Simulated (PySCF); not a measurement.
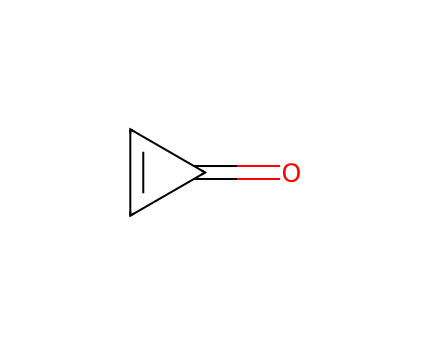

The drawing above gives the connectivity. The computed structure is the end point of a PBE0-D3(BJ)/def2-SVP optimisation. No frequency run is at hand to confirm it as a minimum.

What does the molecule look like in three dimensions?

Formula C₃H₂O. Its SMILES string is `O=c1cc1`. Independent rings (smallest set): 1 of 3 members, 1 of them aromatic. The point group is C2v. All atoms lie on one plane.

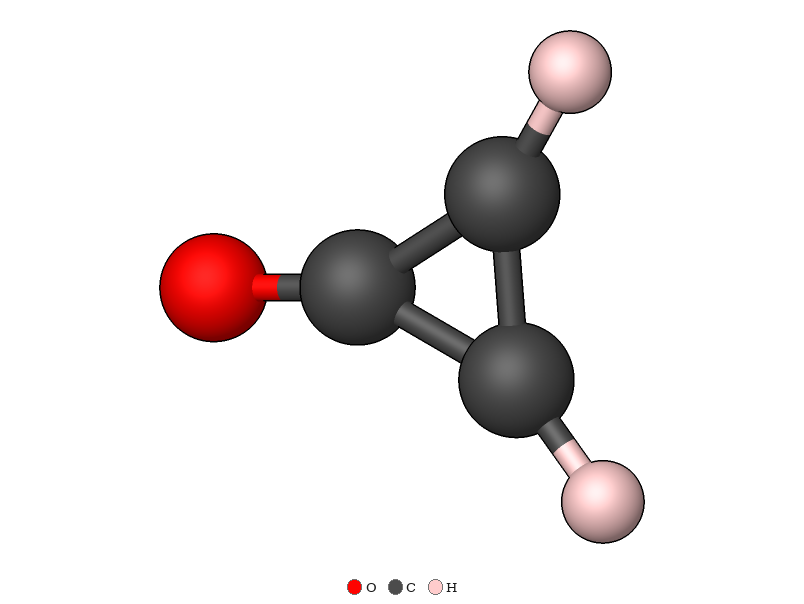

The PBE0-D3(BJ)/def2-SVP geometry optimisation behind this (6 atoms in its input) needed 4 s of wall time on one thread of Arm Neoverse V2, with a peak memory of 0.28 GiB. The host was shared, so the time is rough.
